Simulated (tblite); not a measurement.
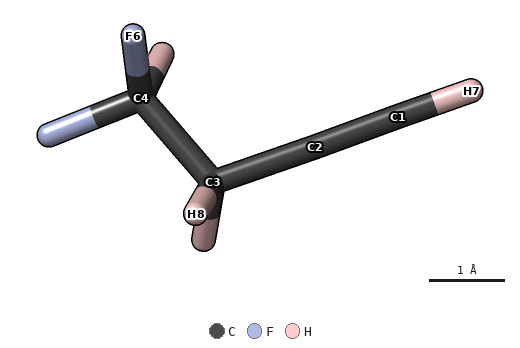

*The starting structure (stick view, seen on its broad side; atoms are numbered from 1 in the order of the input).*

Bond lengths as drawn: C–C 1.20 to 1.53 Å, C–F 1.35 to 1.36 Å and C–H 1.05 to 1.10 Å.

Run report: C4H4F2, molecular dynamics

C4H4F2, SMILES C#CCC(F)F, computed with GFN2-xTB Langevin dynamics, gas phase (tblite 0.8.0).

**The program's output**
```
t/fs     T/K      E/eV
    0.0   254.2   -544.14939
   25.0   110.3   -544.00848
   50.0   212.9   -543.99291
   75.0   235.8   -544.03978
  100.0   215.6   -544.04163
  125.0   215.9   -543.98164
  150.0   209.6   -544.01694
  175.0   190.1   -543.93949
  200.0   255.8   -543.91203
  225.0   260.5   -543.98765
  250.0   317.6   -543.97650
  275.0   390.1   -543.92450
  300.0   352.1   -543.87784
  325.0   250.2   -543.74369
  350.0   329.9   -543.91513
  375.0   226.0   -543.99275
  400.0   218.7   -543.94533
  425.0   171.1   -543.90462
  450.0   247.7   -544.03751
  475.0   262.7   -543.89354
  500.0   188.1   -543.91134
  525.0   259.3   -543.88994
  550.0   341.7   -543.81876
  575.0   393.1   -543.82656
  600.0   332.2   -543.66690
  625.0   267.6   -543.66295
  650.0   430.7   -543.79563
  675.0   382.6   -543.81207
  700.0   341.0   -543.80723
  725.0   224.0   -543.77049
  750.0   241.3   -543.91579
  775.0   292.7   -543.92120
  800.0   177.3   -543.85792
  825.0   273.4   -543.90417
  850.0   253.2   -543.89855
  875.0   313.4   -543.90304
  900.0   290.7   -543.87070
  925.0   216.3   -543.87085
  950.0   279.3   -543.91670
  975.0   309.5   -543.79894
 1000.0   340.7   -543.82308
```

**Trajectory as extended XYZ (Å, eV, eV/Å), 20 of the 41 frames kept, from step=0 to step=40**
```
10
Properties=species:S:1:pos:R:3:forces:R:3 step=0 time_fs=0.0 energy=-544.14939 temperature=254.2
C     2.2114    0.4372   -0.4727   -0.0033   0.0050  -0.0020
C     1.1900    0.0808    0.0370   -0.0036  -0.0022  -0.0045
C    -0.0601   -0.3449    0.6325    0.0000  -0.0014   0.0008
C    -1.2395   -0.0143   -0.2770    0.0050  -0.0008  -0.0034
F    -2.3672   -0.6163    0.1792    0.0062   0.0056   0.0023
F    -1.4990    1.3140   -0.2815    0.0032  -0.0011   0.0071
H     3.1140    0.7491   -0.9059    0.0003  -0.0005   0.0034
H    -0.2060    0.1554    1.5938   -0.0040   0.0021   0.0001
H    -0.0489   -1.4262    0.7926   -0.0015  -0.0017   0.0028
H    -1.0858   -0.3301   -1.3205   -0.0025  -0.0049  -0.0067
10
Properties=species:S:1:pos:R:3:forces:R:3 step=2 time_fs=50.0 energy=-543.99291 temperature=212.9
C     2.1823    0.3734   -0.5279    0.4049   0.4176  -0.1238
C     1.1463    0.0806   -0.0142   -1.0016  -0.5026   0.0495
C    -0.1249   -0.3768    0.5522    0.8245  -0.6761   0.0700
C    -1.3546   -0.0588   -0.2685    0.5680   0.1070   0.4790
F    -2.4410   -0.6475    0.2836   -0.0599  -0.3891  -0.2454
F    -1.6140    1.2492   -0.1724   -0.1961   0.7160  -0.6340
H     3.0770    0.7905   -0.8951   -0.0864  -0.1963   0.0079
H    -0.1789    0.0272    1.5484   -0.3132   0.3820   0.4794
H    -0.1709   -1.4634    0.6544    0.4569  -0.2106   0.0000
H    -1.1748   -0.4094   -1.2983   -0.5971   0.3521  -0.0825
10
Properties=species:S:1:pos:R:3:forces:R:3 step=4 time_fs=100.0 energy=-544.04163 temperature=215.6
C     2.0183    0.3659   -0.7148   -0.4667  -0.2321   0.2691
C     0.9800    0.0249   -0.2341    0.0517  -0.0061   0.5046
C    -0.1880   -0.3777    0.5124   -0.5673   0.0892   0.4413
C    -1.4589    0.0462   -0.1985   -0.9167   0.0516  -0.3661
F    -2.5617   -0.6435    0.2535    0.6438  -0.0239  -0.2804
F    -1.8083    1.3439    0.0169    0.4497  -0.0634   0.1530
H     2.9421    0.5792   -1.1103    0.7133   0.2973  -0.5122
H    -0.2504    0.1141    1.5007    0.4270  -0.2761  -0.1882
H    -0.1826   -1.4758    0.6377   -0.1034   0.4129  -0.0286
H    -1.3725   -0.0564   -1.2926   -0.2315  -0.2494   0.0074
10
Properties=species:S:1:pos:R:3:forces:R:3 step=6 time_fs=150.0 energy=-544.01694 temperature=209.6
C     1.8176    0.3697   -0.9532   -0.7747  -0.2737   0.9283
C     0.9271    0.1093   -0.1839    0.9348  -0.1255  -0.8573
C    -0.2287   -0.3883    0.5287    0.3320   0.7047  -0.3177
C    -1.4762    0.0803   -0.1643   -0.1786   0.8868  -0.4521
F    -2.5068   -0.7166    0.1265   -0.6682  -0.1113   0.3324
F    -1.7862    1.3671    0.1932   -0.1952  -0.3115   0.4189
H     2.6833    0.6076   -1.4797    0.2027   0.2098  -0.2176
H    -0.2469    0.0128    1.5229    0.0680   0.0958   0.7606
H    -0.2237   -1.4586    0.5444    0.0514  -0.7054   0.0663
H    -1.4096    0.1572   -1.2442    0.2278  -0.3696  -0.6618
10
Properties=species:S:1:pos:R:3:forces:R:3 step=8 time_fs=200.0 energy=-543.91203 temperature=255.8
C     1.8240    0.4192   -0.8701    0.2888   0.0262  -0.2727
C     0.9750   -0.0045   -0.1491   -0.7658  -0.0751   0.9960
C    -0.1612   -0.3692    0.7128   -0.2465  -0.1161  -1.3400
C    -1.4403    0.0576   -0.1179   -0.1890   0.4091   1.6008
F    -2.5185   -0.7717    0.0836    0.6840   0.2308   0.1253
F    -1.8530    1.2847    0.3253    0.0394  -0.2944  -0.2833
H     2.5866    0.7010   -1.5279    0.1306   0.0480  -0.0439
H    -0.0530    0.0644    1.7451   -0.4726  -0.3502  -1.1573
H    -0.2414   -1.4652    0.7132    0.2188   0.1436   0.4558
H    -1.3073    0.1180   -1.1996    0.3124  -0.0217  -0.0807
10
Properties=species:S:1:pos:R:3:forces:R:3 step=11 time_fs=275.0 energy=-543.92450 temperature=390.1
C     2.0470    0.6498   -0.5837    2.9078   1.6261  -1.8408
C     1.1364    0.2161    0.0048   -3.7071  -2.0287   1.7166
C    -0.0579   -0.3982    0.6284    1.1422   0.3438   1.3793
C    -1.3598   -0.0015   -0.0449    0.2841  -0.1562  -0.6558
F    -2.3481   -0.7865    0.4163   -0.4884  -0.1495   0.3432
F    -1.7648    1.2884    0.1734    0.4497  -0.7272  -0.2644
H     2.8550    1.1421   -1.0576   -0.1665  -0.2223   0.1664
H    -0.0163   -0.0491    1.7116   -0.3763  -0.4062  -1.0444
H    -0.0213   -1.5222    0.6381    0.1403   0.9822  -0.1549
H    -1.2778   -0.2525   -1.1367   -0.1858   0.7379   0.3548
10
Properties=species:S:1:pos:R:3:forces:R:3 step=13 time_fs=325.0 energy=-543.74369 temperature=250.2
C     2.1705    0.5660   -0.4922   -2.3221  -0.3518   0.9350
C     1.0963    0.1897   -0.0333    3.4386   2.0019  -1.5304
C    -0.0496   -0.3387    0.6176   -0.8828   0.3381  -0.2162
C    -1.4196   -0.1175   -0.0813    1.1716  -2.0091   2.1911
F    -2.3288   -0.8844    0.6808    0.3725   0.8437  -0.7170
F    -1.7252    1.1380    0.0150   -0.9823   1.4921  -0.1661
H     3.0263    1.0736   -0.8767   -0.4851  -0.5166   0.1497
H    -0.1662    0.0064    1.6356    0.1057   0.4253   0.3224
H     0.1760   -1.3568    0.6556   -0.1775  -2.1050   0.2197
H    -1.4451   -0.5104   -1.0674   -0.2385  -0.1186  -1.1880
10
Properties=species:S:1:pos:R:3:forces:R:3 step=15 time_fs=375.0 energy=-543.99275 temperature=226.0
C     1.9644    0.6022   -0.5333    1.0590   0.7884  -0.8168
C     1.0485    0.0971    0.0176   -1.8061  -0.6062   0.8668
C    -0.1117   -0.4542    0.7147    1.0092  -0.8301   0.7673
C    -1.3908   -0.3341   -0.0539    0.2329  -0.1686  -1.0334
F    -2.4186   -0.9028    0.5804   -0.4601  -0.5310   0.5169
F    -1.7639    0.9583   -0.1919    0.1408   0.0426  -0.4612
H     2.7130    1.1116   -1.0590    0.1978  -0.1032   0.0119
H    -0.2563    0.0864    1.6664    0.2611  -0.3946  -0.1100
H     0.0778   -1.5619    0.8616   -0.2381   1.0795   0.2179
H    -1.2664   -0.8775   -1.0257   -0.3966   0.7232   0.0406
10
Properties=species:S:1:pos:R:3:forces:R:3 step=17 time_fs=425.0 energy=-543.90462 temperature=171.1
C     1.9298    0.6348   -0.4804   -1.2740  -0.4883   0.2309
C     0.9458    0.0829   -0.0349    2.1138   0.5738  -0.1771
C    -0.0555   -0.5081    0.8168   -1.3569  -0.2924  -1.3600
C    -1.4083   -0.4123   -0.0414    1.4810  -0.8045   1.1418
F    -2.4076   -0.9953    0.6818    0.0242   0.3821  -0.4332
F    -1.7225    0.8702   -0.2957   -0.1929  -0.3470   0.0237
H     2.6597    1.1771   -1.0170   -0.1349  -0.2206   0.0869
H    -0.1034    0.0935    1.7096   -0.3353   0.0849   0.4057
H     0.0892   -1.5809    1.0642    0.1078   0.6557  -0.2171
H    -1.2450   -0.9918   -0.9823   -0.4328   0.4562   0.2986
10
Properties=species:S:1:pos:R:3:forces:R:3 step=19 time_fs=475.0 energy=-543.89354 temperature=262.7
C     1.9695    0.6791   -0.4784    0.4030  -0.0764  -0.2084
C     1.0977    0.1549    0.1368   -1.0687  -0.7113  -0.0147
C    -0.0333   -0.5570    0.6993    0.5107   0.2309   1.8974
C    -1.3147   -0.5383   -0.0758    0.0071   0.8856  -1.4172
F    -2.2745   -1.1261    0.6487   -0.1925  -0.4127  -0.2753
F    -1.7892    0.7495   -0.3085    0.4505  -0.5459   0.4077
H     2.8365    0.9540   -0.9715    0.4374   0.5078  -0.2083
H    -0.3388   -0.0651    1.6534    0.4870  -0.2354  -0.1528
H     0.3076   -1.5997    0.9579   -0.5511   0.7946  -0.4199
H    -1.1761   -0.9299   -1.1072   -0.4834  -0.4372   0.3916
10
Properties=species:S:1:pos:R:3:forces:R:3 step=21 time_fs=525.0 energy=-543.88994 temperature=259.3
C     2.0122    0.7284   -0.3343    0.2144  -0.1661  -0.2512
C     1.0410    0.1199    0.0156    0.0385   0.2768   0.8858
C    -0.0134   -0.5255    0.7914    0.0538  -0.7039  -0.1840
C    -1.2958   -0.5453   -0.0536    0.4945  -1.8224  -0.5524
F    -2.2943   -1.3803    0.4791    1.0505   0.9144  -0.5283
F    -1.7727    0.6842   -0.1110   -0.6711   0.6752   0.0402
H     2.8976    1.1157   -0.7589   -0.2946   0.0464  -0.0154
H    -0.2991    0.0011    1.6999    0.3804   0.3107   0.1452
H     0.4098   -1.5154    1.0997   -0.7779   0.4473  -0.4147
H    -1.0676   -0.8747   -1.1190   -0.4885   0.0217   0.8747
10
Properties=species:S:1:pos:R:3:forces:R:3 step=23 time_fs=575.0 energy=-543.82656 temperature=393.1
C     1.8867    0.5439   -0.4390    1.0018   0.1511  -0.1985
C     1.1448    0.1047    0.4005   -0.5853  -0.4536  -0.7306
C    -0.0170   -0.5854    0.9652   -0.7625   0.8278  -0.2791
C    -1.2540   -0.5010    0.0077   -0.2614   1.1922   1.4345
F    -2.1854   -1.4126    0.3416   -0.0126  -0.1356   0.2453
F    -1.9520    0.7104   -0.0357    0.9484  -0.9195   0.3745
H     2.7328    0.8917   -1.0287   -1.0311  -0.2109   0.7797
H    -0.2561   -0.2302    1.9612   -0.1364   0.3301   0.1550
H     0.1341   -1.6480    1.0488    0.4442  -0.5219  -0.0337
H    -0.9228   -0.6983   -0.9677    0.3949  -0.2596  -1.7472
10
Properties=species:S:1:pos:R:3:forces:R:3 step=25 time_fs=625.0 energy=-543.66295 temperature=267.6
C     1.9241    0.4273   -0.3379   -0.7752  -0.8375   0.4195
C     0.9802   -0.0396    0.2516    0.9579   1.1203   0.5239
C    -0.1346   -0.3940    1.1216    0.5820  -1.6319   0.4630
C    -1.2971   -0.5294    0.1607    0.3833  -0.4165  -1.0179
F    -2.1833   -1.5333    0.4375   -0.5557   0.9218   0.8793
F    -1.8069    0.7292    0.0568   -0.9652  -0.7247  -0.1006
H     2.7758    0.5289   -0.9370    0.0586   0.2573  -0.1198
H    -0.3700    0.2400    2.0072    0.2897  -0.0053  -0.9559
H     0.1331   -1.4015    1.5456   -0.3314   0.5749  -0.2873
H    -0.9954   -0.8823   -0.8580    0.3559   0.7416   0.1958
10
Properties=species:S:1:pos:R:3:forces:R:3 step=27 time_fs=675.0 energy=-543.81207 temperature=382.6
C     1.9454    0.4387   -0.4285   -0.3006  -0.5086   0.6641
C     1.1640    0.0431    0.3954   -0.1773  -0.1271  -1.0214
C     0.0206   -0.6071    1.0079   -0.4974   1.1874   0.0705
C    -1.2930   -0.4298    0.1780   -0.1042  -1.9607  -0.6421
F    -2.2622   -1.2556    0.6993    0.3478  -0.4569   0.2143
F    -1.9146    0.7394    0.2374    0.6421   1.0068  -0.0483
H     2.7973    0.6037   -0.9965    0.3785   0.4917  -0.2451
H    -0.1578   -0.1465    1.9875   -0.0882  -0.1955   0.0237
H     0.3081   -1.6508    1.1315   -0.4978  -0.1107  -0.0667
H    -1.2231   -0.7799   -0.9154    0.2971   0.6735   1.0511
10
Properties=species:S:1:pos:R:3:forces:R:3 step=29 time_fs=725.0 energy=-543.77049 temperature=224.0
C     1.8871    0.7493   -0.2350    0.9592  -0.1827  -0.9103
C     0.9513    0.0790    0.0968    0.8839   0.2985   0.7002
C    -0.0536   -0.4463    0.9851    0.9056  -1.4191  -1.2524
C    -1.3406   -0.3315    0.2368   -0.9070   0.2915   1.4482
F    -2.2879   -0.9884    0.9481   -0.5791  -0.6651  -0.2285
F    -1.7617    0.9597    0.3470    0.0516   0.0280  -0.9233
H     2.7632    1.0217   -0.7787   -0.5530   0.1858   0.2366
H    -0.0286    0.1030    1.8804   -0.3383   0.8206   1.1939
H     0.1704   -1.5008    1.2366   -0.1569   0.2613  -0.2520
H    -1.3004   -0.7256   -0.7867   -0.2661   0.3811  -0.0124
10
Properties=species:S:1:pos:R:3:forces:R:3 step=32 time_fs=800.0 energy=-543.85792 temperature=177.3
C     1.7089    0.7553   -0.4908   -0.3815   0.1899   0.2505
C     0.8935    0.2570    0.2273   -1.0451  -0.8209   0.7125
C    -0.2017   -0.4239    0.9733    1.5334   0.7835  -0.7546
C    -1.5540   -0.0380    0.3526    0.8715  -0.5862   1.3722
F    -2.4041   -0.6218    1.2076   -1.5257  -0.8369   0.1828
F    -1.7955    1.2594    0.5382    0.0078   0.8230  -0.6803
H     2.3048    1.4158   -1.0269    0.4834   0.0259  -0.2721
H    -0.1856   -0.1506    2.0469   -0.0935   0.2913  -0.5668
H    -0.0932   -1.5037    0.9658    0.0560  -0.2152  -0.3358
H    -1.7584   -0.3913   -0.6695    0.0938   0.3456   0.0916
10
Properties=species:S:1:pos:R:3:forces:R:3 step=34 time_fs=850.0 energy=-543.89855 temperature=253.2
C     1.5192    0.8509   -0.6213   -2.1413  -1.1644   0.9782
C     0.6364    0.2451   -0.0283    2.5738   1.9743  -1.7480
C    -0.3194   -0.3758    0.8408    0.6648  -0.6313   0.9363
C    -1.6833    0.0439    0.4444   -2.1022   0.2099  -1.0495
F    -2.7729   -0.4199    1.1491    0.8254  -0.6692   0.1655
F    -1.8657    1.3692    0.5729    0.4678   0.7456  -0.0610
H     2.1279    1.4078   -1.2803    0.0087  -0.2590   0.2445
H    -0.1022   -0.0394    1.8593   -0.0981  -0.1102   0.1558
H    -0.1618   -1.4548    0.7696   -0.3638  -0.0977   0.1403
H    -1.9116   -0.2034   -0.6210    0.1649   0.0021   0.2379
10
Properties=species:S:1:pos:R:3:forces:R:3 step=36 time_fs=900.0 energy=-543.87070 temperature=290.7
C     1.3030    0.8170   -0.6773    0.7763   0.5298  -0.3367
C     0.5052    0.2961    0.0284   -2.2012  -1.0640   0.8417
C    -0.6422   -0.3703    0.7098    1.4094  -0.4633  -1.0435
C    -2.0126    0.2407    0.3684    1.0449   0.2198   1.1644
F    -2.8947   -0.3456    1.2331   -0.0815   0.7435  -0.1352
F    -1.9116    1.5930    0.5511   -0.5317  -0.2236   0.6182
H     2.1025    1.3302   -1.1049    0.2244   0.0906  -0.2504
H    -0.4035   -0.3269    1.7793   -0.5446   0.2133  -0.0685
H    -0.6265   -1.4495    0.4281   -0.1522   0.6078   0.0764
H    -2.4365    0.1761   -0.6147    0.0561  -0.6540  -0.8663
10
Properties=species:S:1:pos:R:3:forces:R:3 step=38 time_fs=950.0 energy=-543.91670 temperature=279.3
C     1.1518    0.9273   -0.7819   -0.9349  -0.6311   0.7622
C     0.3347    0.3445   -0.1173    0.1546   0.5543  -0.5191
C    -0.7019   -0.2042    0.7545    1.3347  -1.1947  -0.5057
C    -2.0644    0.2994    0.4179   -0.9117   0.9652   1.7987
F    -3.0519   -0.2314    1.2734    1.0572   0.4381  -0.7390
F    -2.0616    1.6450    0.6551   -0.4729  -0.1716  -0.1377
H     1.8806    1.4190   -1.3312    0.3568   0.1327  -0.3071
H    -0.3085   -0.0562    1.7520   -0.6222   0.6268   0.5733
H    -0.7200   -1.2846    0.6715   -0.0119  -0.5528  -0.3551
H    -2.4307    0.1378   -0.5833    0.0503  -0.1671  -0.5704
10
Properties=species:S:1:pos:R:3:forces:R:3 step=40 time_fs=1000.0 energy=-543.82308 temperature=340.7
C     0.9776    0.9499   -0.6625    1.4094   0.9788  -1.1460
C     0.1750    0.4866    0.0667   -0.6928  -0.8341   0.5180
C    -0.7853   -0.2887    0.8118    1.2024   0.6183   0.1688
C    -2.1437    0.3260    0.5640   -1.0055   0.2370  -0.7339
F    -2.9796   -0.2299    1.4724   -0.5692   0.0665  -0.3525
F    -2.2180    1.6862    0.7866    0.4493  -0.7718   0.1621
H     1.7022    1.4559   -1.2239    0.0468   0.0839  -0.0707
H    -0.4469   -0.2096    1.8658   -0.7103  -0.0579  -0.2252
H    -0.6416   -1.3267    0.4911   -0.6957   0.0901   0.0718
H    -2.5595    0.2451   -0.5282    0.5656  -0.4109   1.6075
```

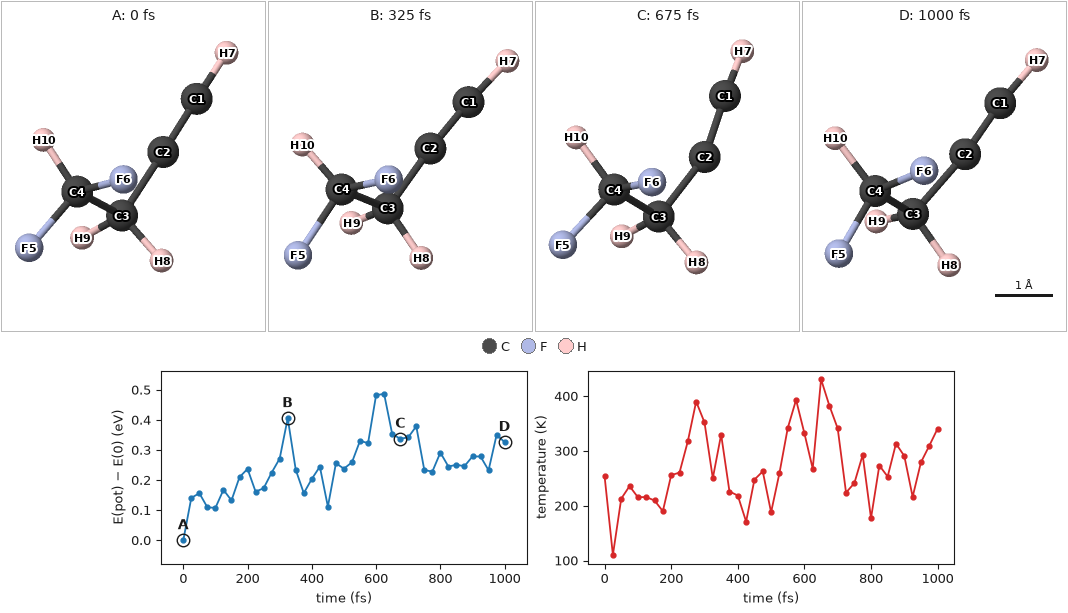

*Frames of the molecular dynamics (ball-and-stick, seen at a tilt) above the curves, on which the letters mark them.*

The trajectory kept here has 41 frames over 1000 fs. The temperature starts at 254 K, ranges from 110 to 431 K and averages 293 K over the second half. The potential energy ends 0.326 eV above its first value. After an unweighted best fit of the last frame on the first, the root-mean-square displacement is 0.19 Å, and F5 has moved furthest (0.33 Å).

This output came from the following input.

**Input**
```
{"job": {"kind": "md", "xc": "GFN2-xTB", "basis": "xTB", "temperature": 300, "steps": 2000, "every": 50}, "charge": 0, "multiplicity": 1}
C      2.211363     0.437193    -0.472687
C      1.190016     0.080753     0.036971
C     -0.060138    -0.344911     0.632469
C     -1.239546    -0.014277    -0.276994
F     -2.367160    -0.616293     0.179183
F     -1.498972     1.314014    -0.281470
H      3.114044     0.749122    -0.905936
H     -0.206031     0.155370     1.593824
H     -0.048858    -1.426216     0.792575
H     -1.085835    -0.330100    -1.320462
```

The first line tells a small driver script what to run in tblite; the rest is the geometry in Å.

Launched with:
```bash
OMP_NUM_THREADS=1 python <driver script> task.json out
```

**Results in brief**

| quantity | value |
| --- | --- |
| outcome | finished |
| mean temperature over the second half | 293 K |
| trajectory | 41 frames kept, 1000 fs |
| hardware | 1 CPU thread, shared host |
| wall time | 20 s |
| peak memory | 0.18 GiB |

Hardware used: one thread of Intel Xeon at 2.5 GHz. The machine was shared with other jobs.
